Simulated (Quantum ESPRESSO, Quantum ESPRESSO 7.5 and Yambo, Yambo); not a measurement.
# A GW chain in Yambo: BiSCl (2H monolayer (Janus))

Aim: the G0W0 gap of BiSCl (2H monolayer (Janus)) on PBE with spin-orbit coupling, step by step.

Main program and level: Quantum ESPRESSO 7.5 and Yambo 5.3.0; PBE and many-body steps on it, plane waves.

**1. Starting point**

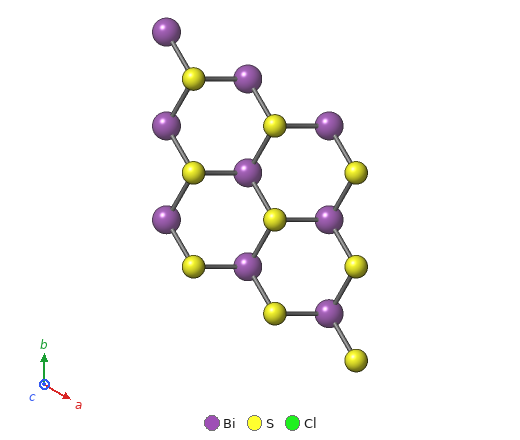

The starting structure, seen from above (bismuth purple, sulfur yellow, chlorine green). 3×3×1 cells are drawn. Cl lies hidden behind other atoms in this view.

The cell holds 3 atoms: 1 Bi, 1 S and 1 Cl. Cell: a = 3.927 Å, b = 3.927 Å, c = 15.000 Å, α = 90.0°, β = 90.0°, γ = 120.0°. Vacuum lies along c.

The structure was relaxed with PBE. The runs that relaxed it are not among those shown.

**2. Ground state**

This step: Quantum ESPRESSO 7.5; DFT, PBE with spin-orbit coupling, plane waves, norm-conserving pseudopotentials.

The ground-state density comes first.

Input file pw.in:

```
&control
  calculation = 'scf'
  prefix = 'x'
  outdir = 'o'
  pseudo_dir = 'pseudo'
/
&system
  ibrav = 0
  nat = 3
  ntyp = 3
  ecutwfc = 76.0
  nbnd = 46
  force_symmorphic = .true.
  noncolin = .true.
  lspinorb = .true.
/
&electrons
  conv_thr = 1e-10
  electron_maxstep = 80
  mixing_beta = 0.5
/
ATOMIC_SPECIES
  Bi 208.98 Bi.upf
  S 32.06 S.upf
  Cl 35.45 Cl.upf
CELL_PARAMETERS angstrom
  3.9265584558 0.0000000000 0.0000000000
  -1.9632792279 3.4004993721 0.0000000000
  0.0000000000 0.0000000000 15.0000000000
ATOMIC_POSITIONS crystal
  Bi 0.3333333333 0.6666666667 0.5082827954
  S 0.6666666667 0.3333333333 0.6117326686
  Cl 0.6666666667 0.3333333333 0.3799845359
K_POINTS automatic
  9 9 1 0 0 0
```

Run with:

```
$ OMP_NUM_THREADS=1 mpirun -n 4 pw.x -nk 4 -in pw.in > pw.out
```

What it wrote:

```text
Program PWSCF v.7.5 starts

     This program is part of the open-source Quantum ESPRESSO suite
     for quantum simulation of materials; please cite
         "P. Giannozzi et al., J. Phys.:Condens. Matter 21 395502 (2009);
         "P. Giannozzi et al., J. Phys.:Condens. Matter 29 465901 (2017);
         "P. Giannozzi et al., J. Chem. Phys. 152 154105 (2020);
     in publications or presentations arising from this work. More details at
     Message from routine setup:
     using ibrav=0 with symmetry is DISCOURAGED, use correct ibrav instead

     G-vector sticks info

     bravais-lattice index     =            0
     lattice parameter (alat)  =       7.4201  a.u.
     unit-cell volume          =    1351.5827 (a.u.)^3
     number of atoms/cell      =            3
     number of atomic types    =            3
     number of electrons       =        36.00
     number of Kohn-Sham states=           46
     kinetic-energy cutoff     =      76.0000  Ry
     charge density cutoff     =     304.0000  Ry
     scf convergence threshold =      1.0E-10
     mixing beta               =       0.5000
     number of iterations used =            8  plain     mixing
     Exchange-correlation= PBE
                           (   1   4   3   4   0   0   0)
     Non magnetic calculation with spin-orbit

     celldm(1)=   7.420120  celldm(2)=   0.000000  celldm(3)=   0.000000
     celldm(4)=   0.000000  celldm(5)=   0.000000  celldm(6)=   0.000000

     crystal axes: (cart. coord. in units of alat)
               a(1) = (   1.000000   0.000000   0.000000 )
               a(2) = (  -0.500000   0.866025   0.000000 )
               a(3) = (   0.000000   0.000000   3.820139 )

     reciprocal axes: (cart. coord. in units 2 pi/alat)
               b(1) = (  1.000000  0.577350 -0.000000 )
               b(2) = (  0.000000  1.154701  0.000000 )
               b(3) = (  0.000000 -0.000000  0.261771 )
     Pseudo is Norm-conserving + core correction, Zval = 23.0
     Generated using ONCVPSP code by D. R. Hamann
     Using radial grid of 1562 points, 10 beta functions with:
     Pseudo is Norm-conserving + core correction, Zval =  6.0
     Generated using ONCVPSP code by D. R. Hamann
     Using radial grid of 1146 points, 10 beta functions with:
     Pseudo is Norm-conserving + core correction, Zval =  7.0
     Generated using ONCVPSP code by D. R. Hamann
     Using radial grid of 1028 points, 10 beta functions with:
     Bi               23.00   208.98000     Bi( 1.00)
     S                 6.00    32.06000     S ( 1.00)
     Cl                7.00    35.45000     Cl( 1.00)

      6 Sym. Ops. (no inversion) found

   Cartesian axes

     site n.     atom                  positions (alat units)
         1        Bi     tau(   1) = (  -0.0000000   0.5773503   1.9417110  )
         2        S      tau(   2) = (   0.5000000   0.2886751   2.3369040  )
         3        Cl     tau(   3) = (   0.5000000   0.2886751   1.4515938  )

     number of k points=    12
                       cart. coord. in units 2pi/alat
        k(    1) = (   0.0000000   0.0000000   0.0000000), wk =   0.0123457
        k(    2) = (   0.0000000   0.1283001   0.0000000), wk =   0.0740741
        k(    3) = (   0.0000000   0.2566001   0.0000000), wk =   0.0740741
        k(    4) = (   0.0000000   0.3849002   0.0000000), wk =   0.0740741
        k(    5) = (   0.0000000   0.5132002   0.0000000), wk =   0.0740741
        k(    6) = (   0.1111111   0.1924501   0.0000000), wk =   0.0740741
        k(    7) = (   0.1111111   0.3207501   0.0000000), wk =   0.1481481
        k(    8) = (   0.1111111   0.4490502   0.0000000), wk =   0.1481481
        k(    9) = (   0.1111111   0.5773503   0.0000000), wk =   0.0740741
        k(   10) = (   0.2222222   0.3849002   0.0000000), wk =   0.0740741
        k(   11) = (   0.2222222   0.5132002   0.0000000), wk =   0.1481481
        k(   12) = (   0.3333333   0.5773503   0.0000000), wk =   0.0246914

     Dense  grid:   121123 G-vectors     FFT dimensions: (  45,  45, 160)

     Initial potential from superposition of free atoms

     starting charge      35.9989, renormalised to      36.0000
     Starting wfcs are   42 randomized atomic wfcs +    4 random wfcs

     per-process dynamical memory:   224.7 Mb

     Self-consistent Calculation

     iteration #  1     ecut=    76.00 Ry     beta= 0.50

     Threshold (ethr) on eigenvalues was too large:
     Diagonalizing with lowered threshold

     total energy              =    -519.88173175 Ry
     estimated scf accuracy    <       0.26219988 Ry

     iteration #  2     ecut=    76.00 Ry     beta= 0.50

     total energy              =    -519.92472872 Ry
     estimated scf accuracy    <       0.23644279 Ry

     iteration #  3     ecut=    76.00 Ry     beta= 0.50

     total energy              =    -519.95999652 Ry
     estimated scf accuracy    <       0.13934915 Ry

     iteration #  4     ecut=    76.00 Ry     beta= 0.50

     total energy              =    -519.97739684 Ry
     estimated scf accuracy    <       0.00422366 Ry

     iteration #  5     ecut=    76.00 Ry     beta= 0.50

     total energy              =    -519.97799413 Ry
     estimated scf accuracy    <       0.00026090 Ry

     iteration #  6     ecut=    76.00 Ry     beta= 0.50

     total energy              =    -519.97802216 Ry
     estimated scf accuracy    <       0.00001919 Ry

     iteration #  7     ecut=    76.00 Ry     beta= 0.50

     total energy              =    -519.97802450 Ry
     estimated scf accuracy    <       0.00000089 Ry

     iteration #  8     ecut=    76.00 Ry     beta= 0.50

     total energy              =    -519.97802478 Ry
     estimated scf accuracy    <       0.00000007 Ry

     iteration #  9     ecut=    76.00 Ry     beta= 0.50

     total energy              =    -519.97802480 Ry
     estimated scf accuracy    <       0.00000001 Ry

     iteration # 10     ecut=    76.00 Ry     beta= 0.50

     total energy              =    -519.97802480 Ry
     estimated scf accuracy    <          1.3E-09 Ry

     iteration # 11     ecut=    76.00 Ry     beta= 0.50

     End of self-consistent calculation

          k = 0.0000 0.0000 0.0000 ( 15145 PWs)   bands (ev):

  -153.9380-153.9380-110.5265-110.5265 -85.9034 -85.9034 -85.8832 -85.8832
   -25.5444 -25.5444 -25.5006 -25.5006 -22.5793 -22.5793 -22.5183 -22.5183
   -22.5170 -22.5170 -15.7449 -15.7449 -14.3054 -14.3054  -9.8383  -9.8383
    -3.5581  -3.5581  -3.0598  -3.0598  -2.8922  -2.8922  -2.4671  -2.4671
    -2.2693  -2.2693  -2.1996  -2.1996  -0.0082  -0.0082   1.7937   1.7937
     2.4963   2.4963   4.6786   4.6786   5.3385   5.3385

          k = 0.0000 0.1283 0.0000 ( 15136 PWs)   bands (ev):

  -153.9380-153.9380-110.5265-110.5265 -85.9034 -85.9034 -85.8832 -85.8832
   -25.5433 -25.5433 -25.5012 -25.5000 -22.5772 -22.5767 -22.5209 -22.5204
   -22.5161 -22.5148 -15.6758 -15.6733 -14.2278 -14.2162  -9.9125  -9.9048
    -4.0446  -3.6775  -3.5300  -3.1739  -3.0856  -3.0432  -2.6765  -2.6477
    -2.4171  -2.4104  -1.9399  -1.8896   0.1530   0.2302   1.8530   1.9535
     2.3907   2.4234   4.8372   4.8419   5.4529   5.4639

          k = 0.0000 0.2566 0.0000 ( 15128 PWs)   bands (ev):

  -153.9380-153.9380-110.5265-110.5265 -85.9035 -85.9035 -85.8832 -85.8832
   -25.5404 -25.5404 -25.5017 -25.4998 -22.5726 -22.5712 -22.5255 -22.5248
   -22.5126 -22.5112 -15.4952 -15.4900 -13.9845 -13.9619 -10.1597 -10.1495
    -4.8141  -4.4574  -3.9518  -3.7237  -3.4138  -3.4021  -2.7749  -2.7461
    -2.5588  -2.5499  -1.9225  -1.8687   0.2454   0.4505   1.7825   2.1175
     2.7148   2.7504   5.1451   5.1475   5.7879   5.7925

          k = 0.0000 0.3849 0.0000 ( 15116 PWs)   bands (ev):

     [... further k-points ...]

     highest occupied, lowest unoccupied level (ev):    -1.7653   -0.0082

!    total energy              =    -519.97802480 Ry
     estimated scf accuracy    <          8.5E-11 Ry

     The total energy is the sum of the following terms:
     one-electron contribution =   -1166.27552107 Ry
     hartree contribution      =     569.85536559 Ry
     xc contribution           =     -86.72206098 Ry
     ewald contribution        =     163.16419165 Ry

     convergence has been achieved in  11 iterations

     XML data file, charge density, pseudopotentials, collected wavefunctions

=------------------------------------------------------------------------------=
   JOB DONE.
=------------------------------------------------------------------------------=
```

Run time: 89 s. Hardware: 4 MPI ranks of Arm Neoverse V2, shared host; peak memory 1.5 GiB; 5.9 min of CPU time.

This step gave:

```
total energy               : -7074.6614 eV
gap                        : 1.757 eV
k of the valence top       : 0.1111, 0.1111, 0
k of the conduction bottom : 0, 0, 0
least direct gap           : 2.032 eV
```

The gap is indirect, with the least direct gap 0.28 eV higher.

**3. Bands along the symmetry lines**

Levels along a band path, at the cheap level, show where the edges lie and whether the meshes to come will hold them.

Input file pw.in:

```
&control
  calculation = 'bands'
  prefix = 'x'
  outdir = 'o'
  pseudo_dir = 'pseudo'
/
&system
  ibrav = 0
  nat = 3
  ntyp = 3
  ecutwfc = 76.0
  nbnd = 48
  force_symmorphic = .true.
  noncolin = .true.
  lspinorb = .true.
/
&electrons
  conv_thr = 1e-9
  electron_maxstep = 80
  diago_full_acc = .true.
  diago_thr_init = 5e-6
/
ATOMIC_SPECIES
  Bi 208.98 Bi.upf
  S 32.06 S.upf
  Cl 35.45 Cl.upf
CELL_PARAMETERS angstrom
  3.9265584558 0.0000000000 0.0000000000
  -1.9632792279 3.4004993721 0.0000000000
  0.0000000000 0.0000000000 15.0000000000
ATOMIC_POSITIONS crystal
  Bi 0.3333333333 0.6666666667 0.5082827954
  S 0.6666666667 0.3333333333 0.6117326686
  Cl 0.6666666667 0.3333333333 0.3799845359
K_POINTS crystal
  25
  0.00000000 0.00000000 0.00000000 1
  0.06250000 0.00000000 0.00000000 1
  0.12500000 0.00000000 0.00000000 1
  0.18750000 0.00000000 0.00000000 1
  0.25000000 0.00000000 0.00000000 1
  0.31250000 0.00000000 0.00000000 1
  0.37500000 0.00000000 0.00000000 1
  0.43750000 0.00000000 0.00000000 1
  0.50000000 0.00000000 0.00000000 1
  0.47916667 0.04166667 0.00000000 1
  0.45833333 0.08333333 0.00000000 1
  0.43750000 0.12500000 0.00000000 1
  0.41666666 0.16666666 0.00000000 1
  0.39583333 0.20833333 0.00000000 1
  0.37500000 0.25000000 0.00000000 1
  0.35416666 0.29166666 0.00000000 1
  0.33333333 0.33333333 0.00000000 1
  0.29166666 0.29166666 0.00000000 1
  0.25000000 0.25000000 0.00000000 1
  0.20833333 0.20833333 0.00000000 1
  0.16666666 0.16666666 0.00000000 1
  0.12500000 0.12500000 0.00000000 1
  0.08333333 0.08333333 0.00000000 1
  0.04166667 0.04166667 0.00000000 1
  0.00000000 0.00000000 0.00000000 1
```

What it wrote:

```text
[banner, memory and clock lines left out]
Program PWSCF v.7.5 starts

     Atomic positions and unit cell read from directory:
     o/x.save/

     Message from routine setup:
     using ibrav=0 with symmetry is DISCOURAGED, use correct ibrav instead

     G-vector sticks info

     bravais-lattice index     =            0
     lattice parameter (alat)  =       7.4201  a.u.
     unit-cell volume          =    1351.5827 (a.u.)^3
     number of atoms/cell      =            3
     number of atomic types    =            3
     number of electrons       =        36.00
     number of Kohn-Sham states=           48
     kinetic-energy cutoff     =      76.0000  Ry
     charge density cutoff     =     304.0000  Ry
     Exchange-correlation= PBE
                           (   1   4   3   4   0   0   0)
     Non magnetic calculation with spin-orbit

     celldm(1)=   7.420120  celldm(2)=   0.000000  celldm(3)=   0.000000
     celldm(4)=   0.000000  celldm(5)=   0.000000  celldm(6)=   0.000000

     crystal axes: (cart. coord. in units of alat)
               a(1) = (   1.000000   0.000000   0.000000 )
               a(2) = (  -0.500000   0.866025   0.000000 )
               a(3) = (   0.000000   0.000000   3.820139 )

     reciprocal axes: (cart. coord. in units 2 pi/alat)
               b(1) = (  1.000000  0.577350 -0.000000 )
               b(2) = (  0.000000  1.154701  0.000000 )
               b(3) = (  0.000000 -0.000000  0.261771 )
     Pseudo is Norm-conserving + core correction, Zval = 23.0
     Generated using ONCVPSP code by D. R. Hamann
     Using radial grid of 1562 points, 10 beta functions with:
     Pseudo is Norm-conserving + core correction, Zval =  6.0
     Generated using ONCVPSP code by D. R. Hamann
     Using radial grid of 1146 points, 10 beta functions with:
     Pseudo is Norm-conserving + core correction, Zval =  7.0
     Generated using ONCVPSP code by D. R. Hamann
     Using radial grid of 1028 points, 10 beta functions with:
     Bi               23.00   208.98000     Bi( 1.00)
     S                 6.00    32.06000     S ( 1.00)
     Cl                7.00    35.45000     Cl( 1.00)

      6 Sym. Ops. (no inversion) found

   Cartesian axes

     site n.     atom                  positions (alat units)
         1        Bi     tau(   1) = (  -0.0000000   0.5773503   1.9417110  )
         2        S      tau(   2) = (   0.5000000   0.2886751   2.3369040  )
         3        Cl     tau(   3) = (   0.5000000   0.2886751   1.4515938  )

     number of k points=    25
                       cart. coord. in units 2pi/alat
        k(    1) = (   0.0000000   0.0000000   0.0000000), wk =   0.0400000
        k(    2) = (   0.0625000   0.0360844   0.0000000), wk =   0.0400000
        k(    3) = (   0.1250000   0.0721688   0.0000000), wk =   0.0400000
[...]
[... 13 further rows ...]
        k(   24) = (   0.0416667   0.0721688   0.0000000), wk =   0.0400000
        k(   25) = (   0.0000000   0.0000000   0.0000000), wk =   0.0400000

     Dense  grid:   121123 G-vectors     FFT dimensions: (  45,  45, 160)

     The potential is recalculated from file :
     o/x.save/charge-density

     Starting wfcs are   42 randomized atomic wfcs +    6 random wfcs

     Band Structure Calculation

     End of band structure calculation

          k = 0.0000 0.0000 0.0000 ( 15145 PWs)   bands (ev):

  -153.9380-153.9380-110.5265-110.5265 -85.9034 -85.9034 -85.8832 -85.8832
   -25.5445 -25.5445 -25.5006 -25.5006 -22.5793 -22.5793 -22.5184 -22.5184
   -22.5170 -22.5170 -15.7449 -15.7449 -14.3055 -14.3055  -9.8383  -9.8383
    -3.5581  -3.5581  -3.0598  -3.0598  -2.8922  -2.8922  -2.4671  -2.4671
[...]
k = 0.0625 0.0361 0.0000 ( 15147 PWs)   bands (ev):

  -153.9380-153.9380-110.5265-110.5265 -85.9034 -85.9034 -85.8832 -85.8832
[...]
k = 0.1250 0.0722 0.0000 ( 15152 PWs)   bands (ev):

  -153.9380-153.9380-110.5265-110.5265 -85.9035 -85.9035 -85.8832 -85.8832
[...]
k = 0.0417 0.0722 0.0000 ( 15139 PWs)   bands (ev):

  -153.9380-153.9380-110.5265-110.5265 -85.9034 -85.9034 -85.8832 -85.8832
[...]
k = 0.0000 0.0000 0.0000 ( 15145 PWs)   bands (ev):

  -153.9380-153.9380-110.5265-110.5265 -85.9034 -85.9034 -85.8832 -85.8832
[...]
-2.2694  -2.2694  -2.1997  -2.1997  -0.0083  -0.0083   1.7937   1.7937
     2.4963   2.4963   4.6785   4.6785   5.3385   5.3385   6.1427   6.1428

     XML data file, pseudopotentials, collected wavefunctions
```

The job ended after 66 s (4 MPI ranks; peak memory 1 GiB; 4.4 min of CPU time).

This step gave:

- gap: 1.749 eV
- k of the valence top: 0.125, 0.125, 0
- k of the conduction bottom: 0, 0, 0
- least direct gap: 2.013 eV

The gap is 1.749 eV, −0.008 eV from the run before at this level.

Electronic bands along the path, in eV, zero at the top of the highest filled band:

| point | band 33 | band 34 | band 35 | band 36 | band 37 | band 38 | band 39 | band 40 |
| --- | --- | --- | --- | --- | --- | --- | --- | --- |
| Γ | -0.51 | -0.51 | -0.44 | -0.44 | 1.75 | 1.75 | 3.55 | 3.55 |
| M | -0.92 | -0.92 | -0.56 | -0.56 | 2.06 | 2.06 | 3.61 | 3.61 |
| K | -0.63 | -0.58 | -0.38 | -0.32 | 1.99 | 2.73 | 3.35 | 4.83 |
| Γ | -0.51 | -0.51 | -0.44 | -0.44 | 1.75 | 1.75 | 3.55 | 3.55 |

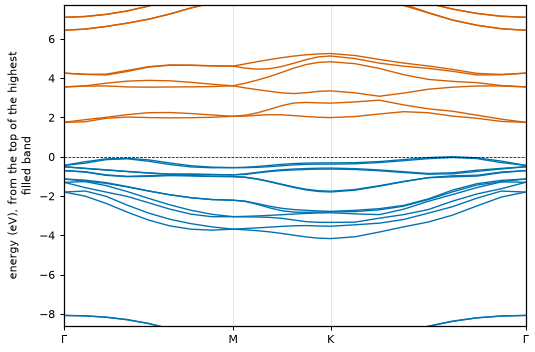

Electronic bands along the path; lines of filled and empty bands in two colours.

(Continued in part 2 of 3.)

[Paths, hosts, dates, memory and timing lines, banners, echoed tables and standing remarks are left out of the program output.]

[Logs are printed without paths, hosts, clocks, repeated set-up lines and the standing remarks that a program may print on its own settings, such as how far it seeks lower states.]

[Runs of the session that timed out or met a known fault of the program may be left out.]

[Hosts, paths, dates, database ids (printed as entryN), source tags and the programs' standing remarks are cut or masked in the printed files.]
